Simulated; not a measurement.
## 1T-PtSSe 4 layers, AA: dipole of the cell against applied field, fitted and tested on a withheld row

System: 1T-PtSSe 4 layers, AA, 4 Se, 4 Pt and 4 S in the cell. Cell as run: a = 3.663, b = 3.663, c = 34.825 Å, angles 90.0, 90.0, 120.0°, 12 atoms. From the study “4-layer 1T-PtSSe (AA) in a perpendicular field”.

Method: plane-wave DFT, PBE-D3(BJ), built-in PAW (set soft_1); response to a field along the normal, atoms held; PAW set soft_1. The program's warnings: xc potential rough in thin density. There is no gap over 0.03 eV, with or without the field. The main runs have no spin polarisation; a magnetic state could lie lower and would change these results. Spin-orbit coupling is left out, which matters for the bands of elements this heavy.

The table, with one value held back:

| applied field (V/Å) | dipole of the cell (e·Å) |
| --- | --- |
| -0.1 | -0.2043 |
| 0 | -0.0838 |
| 0.1 | ? |
| 0.2 | 0.1576 |
| 0.3 | 0.2784 |

Choose a law, fit it, and give the withheld dipole of the cell (applied field = 0.1 V/Å).

**Law.** In a weak field the induced dipole is proportional to the field, so the points should lie on a straight line whose intercept is the permanent dipole. In symbols, p = c0 + c1 F, with dipole of the cell in e·Å.

**Fit.** Least squares on 4 rows: the means are 0.1 for F and 0.036975 for the value; the sums about the means are Sxx = 0.1 and Sxy = 0.12068. So c1 = Sxy/Sxx = 1.2068 and c0 = 0.036975 − c1 × 0.1 = -0.083705.

| applied field (V/Å) | computed | fit | computed − fit |
| --- | --- | --- | --- |
| -0.1 | -0.2043 | -0.20439 | 0.00009 |
| 0 | -0.0838 | -0.08371 | -0.00009 |
| 0.2 | 0.1576 | 0.15766 | -0.00006 |
| 0.3 | 0.2784 | 0.27833 | 0.00006 |

The slope, 1.21 e Å²/V, is the response of the cell; times 14.40 eV Å it is a polarisability volume α of 17.4 Å³. Over the cell's area of 11.62 Å², 4πα/A = 18.8 Å, which in a slab model is d (1 − 1/ε).

**Prediction.** At applied field = 0.1 V/Å the law predicts 0.03698 e·Å. The computed value is 0.0369 e·Å, 0.00008 below the prediction. The row lies between fitted rows, so this is an interpolation. The miss is about equal to the rms residual of the fit, 0.00008.

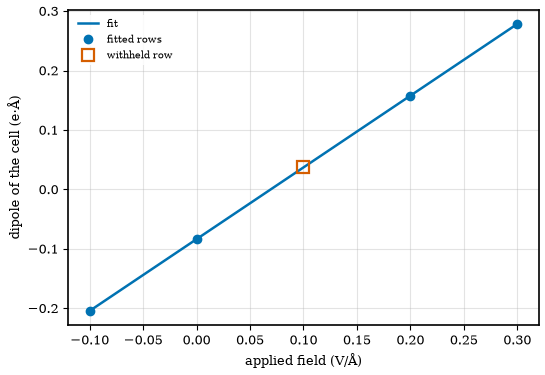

The rows, the fitted law and the withheld row.

Wall times in the study that this comes from, which may hold more runs than are used here (PBE-D3(BJ), PtSeS, 12 atoms, k-mesh 18×18×1, cutoff 420 eV), all on 4 threads of Intel Xeon Platinum 8559C (Emerald Rapids), shared host:

| run | runs | wall time |
| --- | --- | --- |
| SCF, bands and DOS | 1 | 51 s |
| SCF and bands | 4 | 49 to 50 s each |

[Hosts, paths, dates, database ids (printed as entryN), source tags and the programs' standing remarks are cut or masked in the printed files.]

[Maps of the electrostatic potential energy from the program leave out the sawtooth potential of an applied field or a dipole correction, so their vacuum need not be flat; planar profiles and work functions include it.]
